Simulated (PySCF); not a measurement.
# C4H7FNSi (doublet): what the fields show

```yaml
atoms:
  - { symbol: N, position_ang: [2.2708, -0.0532, 0.6089] }
  - { symbol: Si, position_ang: [0.9481, -0.0395, -0.4995] }
  - { symbol: C, position_ang: [-0.2819, 1.3680, -0.5280] }
  - { symbol: C, position_ang: [-1.5168, 0.8759, -0.1562] }
  - { symbol: F, position_ang: [-2.6023, 1.6867, -0.1069] }
  - { symbol: C, position_ang: [-1.6475, -0.4514, 0.1684] }
  - { symbol: C, position_ang: [-0.4014, -1.2541, 0.1099] }
  - { symbol: H, position_ang: [2.0877, 0.0218, 1.5975] }
  - { symbol: H, position_ang: [3.0986, 0.4698, 0.3760] }
  - { symbol: H, position_ang: [1.5319, -0.3591, -1.8024] }
  - { symbol: H, position_ang: [-0.1652, 2.4057, -0.7860] }
  - { symbol: H, position_ang: [-2.5942, -0.8830, 0.4497] }
  - { symbol: H, position_ang: [-0.1823, -1.6750, 1.0935] }
  - { symbol: H, position_ang: [-0.5462, -2.1130, -0.5470] }
```

Geometry: GFN2-xTB.

Theory: UKS B3LYP, pcH-1 on C F H N Si, non-relativistic, mean-field spin-orbit, GIAO in PySCF.

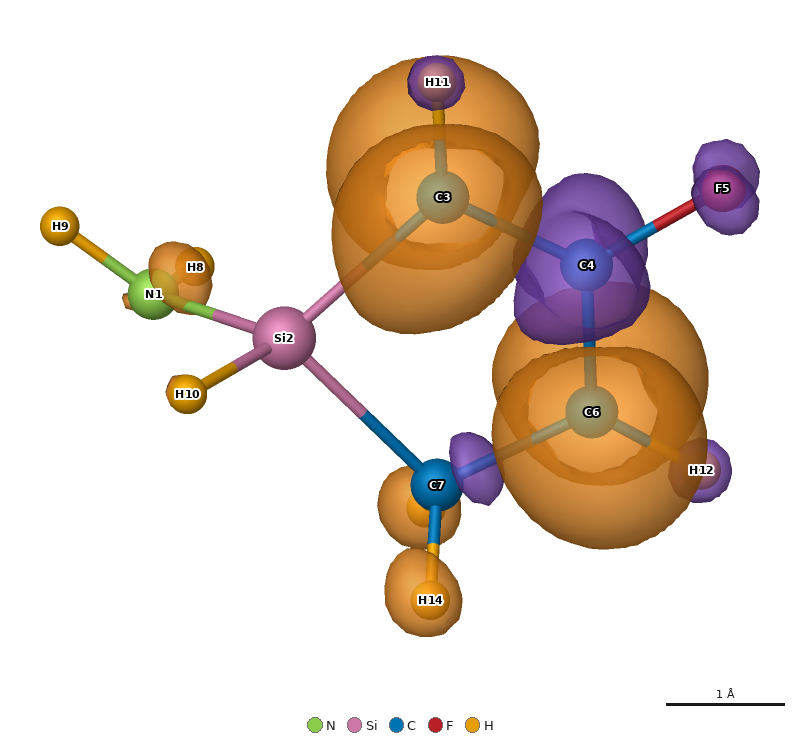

Figure 1. Isosurfaces of the spin density (α minus β) at +0.02 (orange) and −0.02 e/Å³ (purple), seen at a tilt.

Which atoms carry the spin?

The unpaired spin (1 electron) lies mostly on C6 (about 0.4) and C3 (about 0.4), in electrons by Hirshfeld's partition.

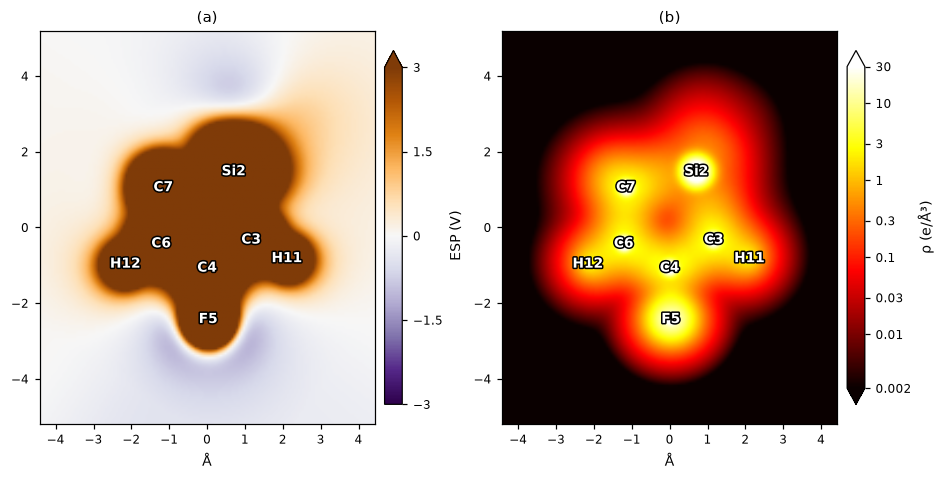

Figure 2. (a) electrostatic potential; (b) electron density on the plane of atoms C4, C3 and H11.

Read the bonding off the picture.

The plane passes through Si, C, F and H nuclei.
C–F (1.36 Å): ρ at the midpoint is about 2.2 e/Å³, with its minimum of 1.7 e/Å³ about 0.5 Å from C.
C–C (1.37 Å): the density is about 2.2 e/Å³ at the midpoint.
C–Si (1.87 Å): the density is about 0.95 e/Å³ at the midpoint.
C–C (1.48 Å): the density is about 1.7 e/Å³ at the midpoint.
C–Si (1.92 Å): ρ is about 0.92 e/Å³ halfway.
In this plane, outside the dense part of the molecule, the potential is most negative (−1.1 V) near F5.

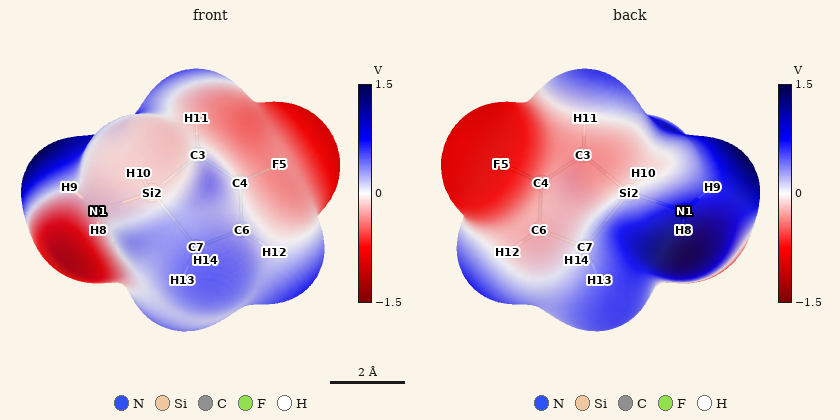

Figure 3. The molecular electrostatic potential painted on the density surface at 0.001 e/bohr³, seen from the front and from behind; red is negative and blue positive.

Which sites attract a positive test charge, and which a negative one?

A positive charge is drawn to the negative regions and a negative charge to the positive ones. The most negative region (about −1.0 V) lies over N1, the most positive (about +1.4 V) over H8 and H9. N1 is a likely acceptor of a hydrogen bond.

Timing: the PySCF run behind this (14 atoms in its input) needed 69 s on one thread of Arm Neoverse V2, with a peak memory of 0.93 GiB. The host was shared, so the time is rough.
